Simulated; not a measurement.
# Into the barrier: FeCo/BaHfO₃/CoAl

The density of states of FeCo/BaHfO₃/CoAl, layer by layer along the current (PBE). Dotted lines bound the barrier, the dashed one is the Fermi level; the scale's end colour stands for higher values too. The parts are FeCo B2 (001) sqrt2 x sqrt2, BaHfO3 perovskite (001) and CoAl B2 (001) sqrt2 x sqrt2. To fit on one net, parts of the stack are strained in the plane by up to 4.4 %. Spin–orbit coupling is left out. The barrier's end planes leave it with Ba₂Hf₃O₈ in the cell rather than whole units of BaHfO₃. The stack stands between vacuum, so its outermost layers are free surfaces.

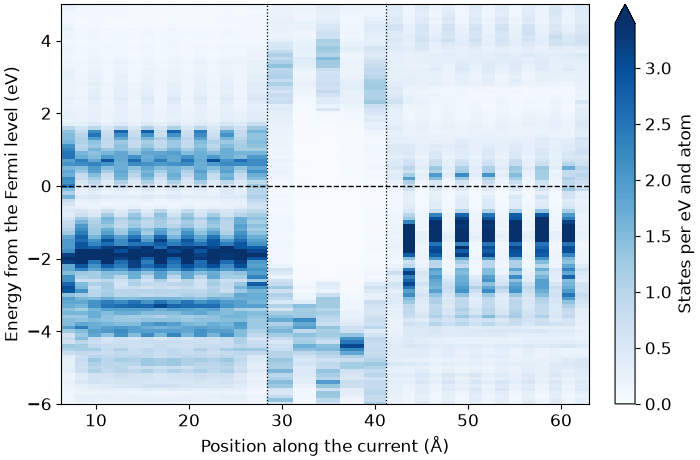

Within 0.15 eV of the Fermi level the layers inside the left electrode have about 0.39 (Co) and about 0.79 (Fe) states per eV and atom and those inside the right one 0.49 to 1.0 (Co) and 0.099 to 0.15 (Al); the barrier's first layer has 0.087 (Hf/O), its last one 0.036 (Hf/O), and those between them 0.0067 to 0.011 (Ba/O) and about 0.0012 (Hf/O).

Values given without a source come from calculations.

The run (SCF, transmission and DOS, PBE, spin-polarised, Ba2Hf3Al16Fe16Co28O8, 73 atoms, k-mesh 8×8×1, cutoff 420 eV) took 2.7 min on 1 × NVIDIA GB200 (shared by up to 2 runs) with 8 threads of Arm Neoverse V2, shared host.
